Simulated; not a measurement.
CH9PSi: molecular dynamics (part 1 of 4)

CH9PSi, computed with RKS B3LYP-D4/def2-SVP.

It belongs to a series of runs on one base structure; here: dynamics from the highest image of the converged band.

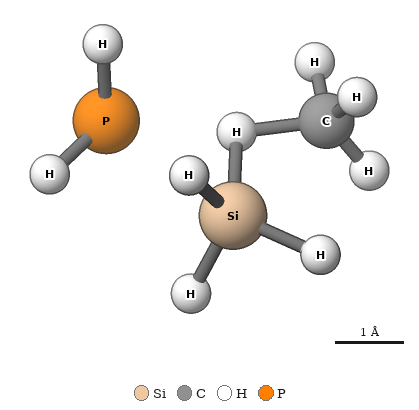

Fig. 1: The starting structure (ball-and-stick view, seen at a tilt). Bond lengths as drawn: C–H 1.10 to 1.34 Å, H–P 1.43 Å and H–Si 1.48 to 1.68 Å.

**The input**
```yaml
crystal:
  periodic: [false, false, false]
  atoms:
    - { symbol: Si, position_ang: [-0.305124, -0.003169, 0.142734] }
    - { symbol: C, position_ang: [0.199076, 0.133039, 2.30157] }
    - { symbol: H, position_ang: [-0.423729, 0.225143, 3.208604] }
    - { symbol: H, position_ang: [0.711962, -0.838296, 2.312789] }
    - { symbol: H, position_ang: [0.907694, 0.970264, 2.253361] }
    - { symbol: H, position_ang: [1.195588, -0.112642, 0.000957] }
    - { symbol: H, position_ang: [-0.630395, 1.203091, -0.665534] }
    - { symbol: H, position_ang: [-0.81016, -1.339227, -0.25326] }
    - { symbol: P, position_ang: [-2.864672, 0.50202, 1.151418] }
    - { symbol: H, position_ang: [-3.13515, 0.204018, -0.219717] }
    - { symbol: H, position_ang: [-3.094974, -0.851629, 1.568153] }
    - { symbol: H, position_ang: [-0.966216, 0.290386, 1.656325] }
basis:
  gaussian: { orbitals: def2-SVP }
hamiltonian:
  xc: b3lyp
  dispersion: d4
md:
  timestep: 0.5
  n_steps: 200
  ensemble: nve
  temperature: 100.0
  initial_velocities: maxwell_boltzmann
  seed: 4814
```

Command:
```bash
dft run input.yaml --threads 2 --pin off --max-ram 3072MiB --backend cpu --events-out ev --progress --plain --runs-dir out
```

**Log**
```
Engine: dft, aarch64-unknown-linux-gnu
Functional definition: B3LYP
  parameter a0 = 0.2
  parameter ax = 0.72
  parameter ac = 0.81
  exchange = (1 - a0 - ax)*slater_x + ax*b88_x + a0*exact_x
  correlation = (1 - ac)*vwn_rpa_c + ac*lyp_c
1015 factors; integrals over basis functions are off by at most 4.4e-4 eV
mean field evaluation 1: about -18337.5017 eV, gradient 4.0e1 eV
mean field evaluation 2: about -18334.7804 eV, gradient 4.9e1 eV
mean field evaluation 4: about -18341.5621 eV, gradient 2.4e0 eV
mean field evaluation 8: about -18341.5855 eV, gradient 1.1e-1 eV
mean field evaluation 16: about -18341.5855 eV, gradient 7.4e-5 eV
mean field -18341.58552443 eV, -674.0408356495 hartree, gradient 7.4e-5 eV, S^2 0.000000; 0 other end points of the search recorded, 0 dependent functions left out
the calculation of the forces begins
reference -18341.58578797 eV, -674.0408453347 hartree; 22, 22 occupied and 73, 73 virtual orbitals, 1015 factors
md step     0: t =     0.00 fs  T =   100.0 K  F+E_penalty+E_count = -18341.97136188 eV  E_kin = 0.129260 eV  conserved = -18341.84210188 eV  (25 SCF iters)
these checks for a lower state are left out or cut short: starts, cluster_reference, orbital_swaps, neighbouring_geometries, increment
1015 factors; integrals over basis functions are off by at most 4.3e-4 eV
mean field -18341.58316600 eV, -674.0407489788 hartree, gradient 2.6e-5 eV, S^2 0.000000; 0 other end points of the search recorded, 0 dependent functions left out
the calculation of the forces begins
reference -18341.58342942 eV, -674.0407586595 hartree; 22, 22 occupied and 73, 73 virtual orbitals, 1015 factors
md step     1: t =     0.50 fs  T =    98.1 K  F+E_penalty+E_count = -18341.96883441 eV  E_kin = 0.126766 eV  conserved = -18341.84206842 eV  (23 SCF iters)
[... from here on the SCF iterations and repeated set-up lines of each step are left out, up to the last step ...]
md step     2: t =     1.00 fs  T =    92.8 K  F+E_penalty+E_count = -18341.96191546 eV  E_kin = 0.119935 eV  conserved = -18341.84198029 eV  (23 SCF iters)
md step     3: t =     1.50 fs  T =    85.2 K  F+E_penalty+E_count = -18341.95199101 eV  E_kin = 0.110131 eV  conserved = -18341.84185952 eV  (23 SCF iters)
md step     4: t =     2.00 fs  T =    76.8 K  F+E_penalty+E_count = -18341.94096574 eV  E_kin = 0.099232 eV  conserved = -18341.84173423 eV  (23 SCF iters)
md step     5: t =     2.50 fs  T =    69.0 K  F+E_penalty+E_count = -18341.93081738 eV  E_kin = 0.089185 eV  conserved = -18341.84163196 eV  (23 SCF iters)
md step     6: t =     3.00 fs  T =    63.1 K  F+E_penalty+E_count = -18341.92316092 eV  E_kin = 0.081587 eV  conserved = -18341.84157382 eV  (23 SCF iters)
md step     7: t =     3.50 fs  T =    59.8 K  F+E_penalty+E_count = -18341.91891496 eV  E_kin = 0.077345 eV  conserved = -18341.84157011 eV  (23 SCF iters)
md step     8: t =     4.00 fs  T =    59.2 K  F+E_penalty+E_count = -18341.91813933 eV  E_kin = 0.076521 eV  conserved = -18341.84161827 eV  (23 SCF iters)
md step     9: t =     4.50 fs  T =    60.6 K  F+E_penalty+E_count = -18341.92007923 eV  E_kin = 0.078376 eV  conserved = -18341.84170291 eV  (23 SCF iters)
md step    10: t =     5.00 fs  T =    63.1 K  F+E_penalty+E_count = -18341.92341072 eV  E_kin = 0.081612 eV  conserved = -18341.84179917 eV  (22 SCF iters)
md step    11: t =     5.50 fs  T =    65.6 K  F+E_penalty+E_count = -18341.92663273 eV  E_kin = 0.084754 eV  conserved = -18341.84187905 eV  (23 SCF iters)
md step    12: t =     6.00 fs  T =    67.0 K  F+E_penalty+E_count = -18341.92850437 eV  E_kin = 0.086585 eV  conserved = -18341.84191968 eV  (23 SCF iters)
md step    13: t =     6.50 fs  T =    66.9 K  F+E_penalty+E_count = -18341.92839836 eV  E_kin = 0.086487 eV  conserved = -18341.84191121 eV  (23 SCF iters)
md step    14: t =     7.00 fs  T =    65.4 K  F+E_penalty+E_count = -18341.92645090 eV  E_kin = 0.084590 eV  conserved = -18341.84186110 eV  (22 SCF iters)
md step    15: t =     7.50 fs  T =    63.2 K  F+E_penalty+E_count = -18341.92344634 eV  E_kin = 0.081656 eV  conserved = -18341.84179027 eV  (23 SCF iters)
md step    16: t =     8.00 fs  T =    60.9 K  F+E_penalty+E_count = -18341.92048285 eV  E_kin = 0.078756 eV  conserved = -18341.84172640 eV  (23 SCF iters)
md step    17: t =     8.50 fs  T =    59.5 K  F+E_penalty+E_count = -18341.91855238 eV  E_kin = 0.076862 eV  conserved = -18341.84169021 eV  (23 SCF iters)
md step    18: t =     9.00 fs  T =    59.2 K  F+E_penalty+E_count = -18341.91822405 eV  E_kin = 0.076537 eV  conserved = -18341.84168747 eV  (23 SCF iters)
md step    19: t =     9.50 fs  T =    60.2 K  F+E_penalty+E_count = -18341.91955644 eV  E_kin = 0.077849 eV  conserved = -18341.84170705 eV  (23 SCF iters)
md step    20: t =    10.00 fs  T =    62.3 K  F+E_penalty+E_count = -18341.92225320 eV  E_kin = 0.080523 eV  conserved = -18341.84173070 eV  (23 SCF iters)
md step    21: t =    10.50 fs  T =    65.1 K  F+E_penalty+E_count = -18341.92594665 eV  E_kin = 0.084206 eV  conserved = -18341.84174113 eV  (26 SCF iters)
md step    22: t =    11.00 fs  T =    68.7 K  F+E_penalty+E_count = -18341.93046706 eV  E_kin = 0.088738 eV  conserved = -18341.84172944 eV  (24 SCF iters)
md step    23: t =    11.50 fs  T =    72.9 K  F+E_penalty+E_count = -18341.93598672 eV  E_kin = 0.094290 eV  conserved = -18341.84169624 eV  (24 SCF iters)
md step    24: t =    12.00 fs  T =    78.4 K  F+E_penalty+E_count = -18341.94301537 eV  E_kin = 0.101366 eV  conserved = -18341.84164964 eV  (24 SCF iters)
md step    25: t =    12.50 fs  T =    85.6 K  F+E_penalty+E_count = -18341.95228723 eV  E_kin = 0.110690 eV  conserved = -18341.84159772 eV  (23 SCF iters)
md step    26: t =    13.00 fs  T =    95.2 K  F+E_penalty+E_count = -18341.96462430 eV  E_kin = 0.123077 eV  conserved = -18341.84154707 eV  (24 SCF iters)
md step    27: t =    13.50 fs  T =   107.8 K  F+E_penalty+E_count = -18341.98083769 eV  E_kin = 0.139339 eV  conserved = -18341.84149891 eV  (24 SCF iters)
md step    28: t =    14.00 fs  T =   124.0 K  F+E_penalty+E_count = -18342.00171722 eV  E_kin = 0.160270 eV  conserved = -18341.84144709 eV  (24 SCF iters)
md step    29: t =    14.50 fs  T =   144.5 K  F+E_penalty+E_count = -18342.02812909 eV  E_kin = 0.186750 eV  conserved = -18341.84137886 eV  (24 SCF iters)
md step    30: t =    15.00 fs  T =   170.2 K  F+E_penalty+E_count = -18342.06121449 eV  E_kin = 0.219936 eV  conserved = -18341.84127849 eV  (24 SCF iters)
md step    31: t =    15.50 fs  T =   202.3 K  F+E_penalty+E_count = -18342.10265085 eV  E_kin = 0.261521 eV  conserved = -18341.84113034 eV  (24 SCF iters)
md step    32: t =    16.00 fs  T =   242.9 K  F+E_penalty+E_count = -18342.15491136 eV  E_kin = 0.313984 eV  conserved = -18341.84092746 eV  (23 SCF iters)
md step    33: t =    16.50 fs  T =   294.5 K  F+E_penalty+E_count = -18342.22140029 eV  E_kin = 0.380717 eV  conserved = -18341.84068319 eV  (23 SCF iters)
md step    34: t =    17.00 fs  T =   360.4 K  F+E_penalty+E_count = -18342.30629355 eV  E_kin = 0.465857 eV  conserved = -18341.84043671 eV  (23 SCF iters, 3 dispersion substeps)
md step    35: t =    17.50 fs  T =   443.8 K  F+E_penalty+E_count = -18342.41388547 eV  E_kin = 0.573610 eV  conserved = -18341.84027555 eV  (23 SCF iters, 3 dispersion substeps)
md step    36: t =    18.00 fs  T =   547.0 K  F+E_penalty+E_count = -18342.54735902 eV  E_kin = 0.707015 eV  conserved = -18341.84034373 eV  (23 SCF iters, 3 dispersion substeps)
md step    37: t =    18.50 fs  T =   669.9 K  F+E_penalty+E_count = -18342.70682166 eV  E_kin = 0.865971 eV  conserved = -18341.84085036 eV  (23 SCF iters, 3 dispersion substeps)
md step    38: t =    19.00 fs  T =   807.9 K  F+E_penalty+E_count = -18342.88639920 eV  E_kin = 1.044334 eV  conserved = -18341.84206480 eV  (23 SCF iters, 3 dispersion substeps)
md step    39: t =    19.50 fs  T =   948.7 K  F+E_penalty+E_count = -18343.07049789 eV  E_kin = 1.226241 eV  conserved = -18341.84425732 eV  (23 SCF iters, 3 dispersion substeps)
md step    40: t =    20.00 fs  T =  1069.9 K  F+E_penalty+E_count = -18343.23039885 eV  E_kin = 1.382894 eV  conserved = -18341.84750520 eV  (23 SCF iters, 3 dispersion substeps)
md step    41: t =    20.50 fs  T =  1139.7 K  F+E_penalty+E_count = -18343.32438094 eV  E_kin = 1.473121 eV  conserved = -18341.85126020 eV  (23 SCF iters, 3 dispersion substeps)
md step    42: t =    21.00 fs  T =  1124.9 K  F+E_penalty+E_count = -18343.30773212 eV  E_kin = 1.453988 eV  conserved = -18341.85374397 eV  (23 SCF iters, 3 dispersion substeps)
md step    43: t =    21.50 fs  T =  1012.1 K  F+E_penalty+E_count = -18343.16025144 eV  E_kin = 1.308238 eV  conserved = -18341.85201328 eV  (24 SCF iters, 3 dispersion substeps)
md step    44: t =    22.00 fs  T =   837.6 K  F+E_penalty+E_count = -18342.92709170 eV  E_kin = 1.082678 eV  conserved = -18341.84441367 eV  (24 SCF iters, 3 dispersion substeps)
md step    45: t =    22.50 fs  T =   696.3 K  F+E_penalty+E_count = -18342.73500737 eV  E_kin = 0.900061 eV  conserved = -18341.83494591 eV  (23 SCF iters, 3 dispersion substeps)
md step    46: t =    23.00 fs  T =   692.9 K  F+E_penalty+E_count = -18342.72789217 eV  E_kin = 0.895692 eV  conserved = -18341.83220050 eV  (23 SCF iters, 3 dispersion substeps)
md step    47: t =    23.50 fs  T =   856.5 K  F+E_penalty+E_count = -18342.94619487 eV  E_kin = 1.107067 eV  conserved = -18341.83912800 eV  (23 SCF iters, 3 dispersion substeps)
md step    48: t =    24.00 fs  T =  1112.6 K  F+E_penalty+E_count = -18343.28704579 eV  E_kin = 1.438205 eV  conserved = -18341.84884052 eV  (23 SCF iters, 3 dispersion substeps)
md step    49: t =    24.50 fs  T =  1349.5 K  F+E_penalty+E_count = -18343.59844962 eV  E_kin = 1.744354 eV  conserved = -18341.85409595 eV  (23 SCF iters, 3 dispersion substeps)
md step    50: t =    25.00 fs  T =  1494.4 K  F+E_penalty+E_count = -18343.78555674 eV  E_kin = 1.931616 eV  conserved = -18341.85394041 eV  (24 SCF iters, 3 dispersion substeps)
md step    51: t =    25.50 fs  T =  1533.6 K  F+E_penalty+E_count = -18343.83337653 eV  E_kin = 1.982349 eV  conserved = -18341.85102720 eV  (23 SCF iters, 3 dispersion substeps)
md step    52: t =    26.00 fs  T =  1489.8 K  F+E_penalty+E_count = -18343.77349547 eV  E_kin = 1.925770 eV  conserved = -18341.84772517 eV  (23 SCF iters, 3 dispersion substeps)
md step    53: t =    26.50 fs  T =  1395.8 K  F+E_penalty+E_count = -18343.64920977 eV  E_kin = 1.804157 eV  conserved = -18341.84505260 eV  (24 SCF iters, 3 dispersion substeps)
md step    54: t =    27.00 fs  T =  1280.5 K  F+E_penalty+E_count = -18343.49828356 eV  E_kin = 1.655131 eV  conserved = -18341.84315237 eV  (24 SCF iters, 3 dispersion substeps)
md step    55: t =    27.50 fs  T =  1165.9 K  F+E_penalty+E_count = -18343.34890700 eV  E_kin = 1.507056 eV  conserved = -18341.84185150 eV  (24 SCF iters, 3 dispersion substeps)
md step    56: t =    28.00 fs  T =  1067.7 K  F+E_penalty+E_count = -18343.22108818 eV  E_kin = 1.380135 eV  conserved = -18341.84095303 eV  (24 SCF iters, 3 dispersion substeps)
md step    57: t =    28.50 fs  T =   997.0 K  F+E_penalty+E_count = -18343.12900336 eV  E_kin = 1.288681 eV  conserved = -18341.84032275 eV  (24 SCF iters, 3 dispersion substeps)
md step    58: t =    29.00 fs  T =   961.5 K  F+E_penalty+E_count = -18343.08271951 eV  E_kin = 1.242822 eV  conserved = -18341.83989791 eV  (24 SCF iters, 3 dispersion substeps)
md step    59: t =    29.50 fs  T =   966.5 K  F+E_penalty+E_count = -18343.08901026 eV  E_kin = 1.249338 eV  conserved = -18341.83967274 eV  (24 SCF iters, 3 dispersion substeps)
md step    60: t =    30.00 fs  T =  1014.8 K  F+E_penalty+E_count = -18343.15139015 eV  E_kin = 1.311705 eV  conserved = -18341.83968536 eV  (24 SCF iters, 3 dispersion substeps)
md step    61: t =    30.50 fs  T =  1105.9 K  F+E_penalty+E_count = -18343.26952314 eV  E_kin = 1.429509 eV  conserved = -18341.84001422 eV  (24 SCF iters, 3 dispersion substeps)
md step    62: t =    31.00 fs  T =  1235.7 K  F+E_penalty+E_count = -18343.43808695 eV  E_kin = 1.597311 eV  conserved = -18341.84077582 eV  (23 SCF iters, 3 dispersion substeps)
md step    63: t =    31.50 fs  T =  1394.9 K  F+E_penalty+E_count = -18343.64514597 eV  E_kin = 1.803023 eV  conserved = -18341.84212342 eV  (23 SCF iters, 3 dispersion substeps)
md step    64: t =    32.00 fs  T =  1567.3 K  F+E_penalty+E_count = -18343.87013030 eV  E_kin = 2.025906 eV  conserved = -18341.84422443 eV  (23 SCF iters, 3 dispersion substeps)
md step    65: t =    32.50 fs  T =  1728.8 K  F+E_penalty+E_count = -18344.08186195 eV  E_kin = 2.234681 eV  conserved = -18341.84718086 eV  (24 SCF iters, 3 dispersion substeps)
md step    66: t =    33.00 fs  T =  1846.8 K  F+E_penalty+E_count = -18344.23800628 eV  E_kin = 2.387198 eV  conserved = -18341.85080783 eV  (23 SCF iters, 3 dispersion substeps)
md step    67: t =    33.50 fs  T =  1884.1 K  F+E_penalty+E_count = -18344.28953210 eV  E_kin = 2.435385 eV  conserved = -18341.85414710 eV  (23 SCF iters, 3 dispersion substeps)
md step    68: t =    34.00 fs  T =  1812.0 K  F+E_penalty+E_count = -18344.19714781 eV  E_kin = 2.342212 eV  conserved = -18341.85493612 eV  (23 SCF iters, 3 dispersion substeps)
md step    69: t =    34.50 fs  T =  1636.1 K  F+E_penalty+E_count = -18343.96521868 eV  E_kin = 2.114875 eV  conserved = -18341.85034335 eV  (21 SCF iters, 3 dispersion substeps)
md step    70: t =    35.00 fs  T =  1421.9 K  F+E_penalty+E_count = -18343.67854423 eV  E_kin = 1.837979 eV  conserved = -18341.84056506 eV  (22 SCF iters, 3 dispersion substeps)
md step    71: t =    35.50 fs  T =  1282.9 K  F+E_penalty+E_count = -18343.49058318 eV  E_kin = 1.658288 eV  conserved = -18341.83229519 eV  (23 SCF iters, 3 dispersion substeps)
md step    72: t =    36.00 fs  T =  1307.8 K  F+E_penalty+E_count = -18343.52392886 eV  E_kin = 1.690463 eV  conserved = -18341.83346572 eV  (22 SCF iters, 3 dispersion substeps)
md step    73: t =    36.50 fs  T =  1484.6 K  F+E_penalty+E_count = -18343.76167074 eV  E_kin = 1.918960 eV  conserved = -18341.84271089 eV  (22 SCF iters, 3 dispersion substeps)
md step    74: t =    37.00 fs  T =  1713.0 K  F+E_penalty+E_count = -18344.06562452 eV  E_kin = 2.214253 eV  conserved = -18341.85137107 eV  (22 SCF iters, 3 dispersion substeps)
md step    75: t =    37.50 fs  T =  1889.1 K  F+E_penalty+E_count = -18344.29617011 eV  E_kin = 2.441821 eV  conserved = -18341.85434916 eV  (22 SCF iters, 3 dispersion substeps)
md step    76: t =    38.00 fs  T =  1963.9 K  F+E_penalty+E_count = -18344.39122128 eV  E_kin = 2.538543 eV  conserved = -18341.85267819 eV  (22 SCF iters, 3 dispersion substeps)
md step    77: t =    38.50 fs  T =  1942.3 K  F+E_penalty+E_count = -18344.35984301 eV  E_kin = 2.510580 eV  conserved = -18341.84926321 eV  (22 SCF iters, 3 dispersion substeps)
md step    78: t =    39.00 fs  T =  1854.4 K  F+E_penalty+E_count = -18344.24294366 eV  E_kin = 2.396936 eV  conserved = -18341.84600782 eV  (22 SCF iters, 3 dispersion substeps)
md step    79: t =    39.50 fs  T =  1733.4 K  F+E_penalty+E_count = -18344.08414330 eV  E_kin = 2.240579 eV  conserved = -18341.84356448 eV  (23 SCF iters, 3 dispersion substeps)
md step    80: t =    40.00 fs  T =  1606.1 K  F+E_penalty+E_count = -18343.91798951 eV  E_kin = 2.076049 eV  conserved = -18341.84194008 eV  (23 SCF iters, 3 dispersion substeps)
md step    81: t =    40.50 fs  T =  1491.0 K  F+E_penalty+E_count = -18343.76827761 eV  E_kin = 1.927327 eV  conserved = -18341.84095077 eV  (23 SCF iters, 3 dispersion substeps)
md step    82: t =    41.00 fs  T =  1399.9 K  F+E_penalty+E_count = -18343.64990351 eV  E_kin = 1.809491 eV  conserved = -18341.84041245 eV  (24 SCF iters, 3 dispersion substeps)
md step    83: t =    41.50 fs  T =  1339.1 K  F+E_penalty+E_count = -18343.57113640 eV  E_kin = 1.730947 eV  conserved = -18341.84018988 eV  (24 SCF iters, 3 dispersion substeps)
md step    84: t =    42.00 fs  T =  1311.5 K  F+E_penalty+E_count = -18343.53541731 eV  E_kin = 1.695231 eV  conserved = -18341.84018596 eV  (24 SCF iters, 3 dispersion substeps)
md step    85: t =    42.50 fs  T =  1317.1 K  F+E_penalty+E_count = -18343.54274646 eV  E_kin = 1.702420 eV  conserved = -18341.84032646 eV  (23 SCF iters, 3 dispersion substeps)
md step    86: t =    43.00 fs  T =  1354.1 K  F+E_penalty+E_count = -18343.59084778 eV  E_kin = 1.750290 eV  conserved = -18341.84055804 eV  (23 SCF iters, 3 dispersion substeps)
md step    87: t =    43.50 fs  T =  1419.8 K  F+E_penalty+E_count = -18343.67604985 eV  E_kin = 1.835199 eV  conserved = -18341.84085075 eV  (25 SCF iters, 3 dispersion substeps)
md step    88: t =    44.00 fs  T =  1510.5 K  F+E_penalty+E_count = -18343.79372010 eV  E_kin = 1.952515 eV  conserved = -18341.84120548 eV  (24 SCF iters, 3 dispersion substeps)
md step    89: t =    44.50 fs  T =  1622.0 K  F+E_penalty+E_count = -18343.93819938 eV  E_kin = 2.096542 eV  conserved = -18341.84165778 eV  (24 SCF iters, 3 dispersion substeps)
md step    90: t =    45.00 fs  T =  1748.4 K  F+E_penalty+E_count = -18344.10229070 eV  E_kin = 2.260013 eV  conserved = -18341.84227788 eV  (24 SCF iters, 3 dispersion substeps)
md step    91: t =    45.50 fs  T =  1882.4 K  F+E_penalty+E_count = -18344.27630585 eV  E_kin = 2.433129 eV  conserved = -18341.84317690 eV  (23 SCF iters, 3 dispersion substeps)
md step    92: t =    46.00 fs  T =  2013.1 K  F+E_penalty+E_count = -18344.44663055 eV  E_kin = 2.602141 eV  conserved = -18341.84448936 eV  (23 SCF iters, 3 dispersion substeps)
md step    93: t =    46.50 fs  T =  2125.8 K  F+E_penalty+E_count = -18344.59410132 eV  E_kin = 2.747789 eV  conserved = -18341.84631195 eV  (24 SCF iters, 3 dispersion substeps)
md step    94: t =    47.00 fs  T =  2200.7 K  F+E_penalty+E_count = -18344.69321798 eV  E_kin = 2.844669 eV  conserved = -18341.84854889 eV  (24 SCF iters, 3 dispersion substeps)
md step    95: t =    47.50 fs  T =  2215.7 K  F+E_penalty+E_count = -18344.71461567 eV  E_kin = 2.863992 eV  conserved = -18341.85062355 eV  (24 SCF iters, 3 dispersion substeps)
md step    96: t =    48.00 fs  T =  2153.5 K  F+E_penalty+E_count = -18344.63477681 eV  E_kin = 2.783554 eV  conserved = -18341.85122328 eV  (23 SCF iters, 3 dispersion substeps)
md step    97: t =    48.50 fs  T =  2016.9 K  F+E_penalty+E_count = -18344.45570682 eV  E_kin = 2.607053 eV  conserved = -18341.84865392 eV  (23 SCF iters, 3 dispersion substeps)
md step    98: t =    49.00 fs  T =  1845.1 K  F+E_penalty+E_count = -18344.22756653 eV  E_kin = 2.384987 eV  conserved = -18341.84257944 eV  (24 SCF iters, 3 dispersion substeps)
md step    99: t =    49.50 fs  T =  1711.6 K  F+E_penalty+E_count = -18344.04858519 eV  E_kin = 2.212410 eV  conserved = -18341.83617479 eV  (22 SCF iters, 3 dispersion substeps)
md step   100: t =    50.00 fs  T =  1687.6 K  F+E_penalty+E_count = -18344.01593597 eV  E_kin = 2.181363 eV  conserved = -18341.83457251 eV  (21 SCF iters, 3 dispersion substeps)
md step   101: t =    50.50 fs  T =  1790.4 K  F+E_penalty+E_count = -18344.15338880 eV  E_kin = 2.314210 eV  conserved = -18341.83917901 eV  (23 SCF iters, 3 dispersion substeps)
md step   102: t =    51.00 fs  T =  1969.8 K  F+E_penalty+E_count = -18344.39199108 eV  E_kin = 2.546137 eV  conserved = -18341.84585363 eV  (22 SCF iters, 3 dispersion substeps)
```

Cost: the B3LYP-D4/def2-SVP dynamics run behind this (12 atoms in its input) took 4.8 min on 2 threads of Arm Neoverse V2, with a peak memory of 0.18 GiB. The host was shared, so the time is rough. The program was a development build.
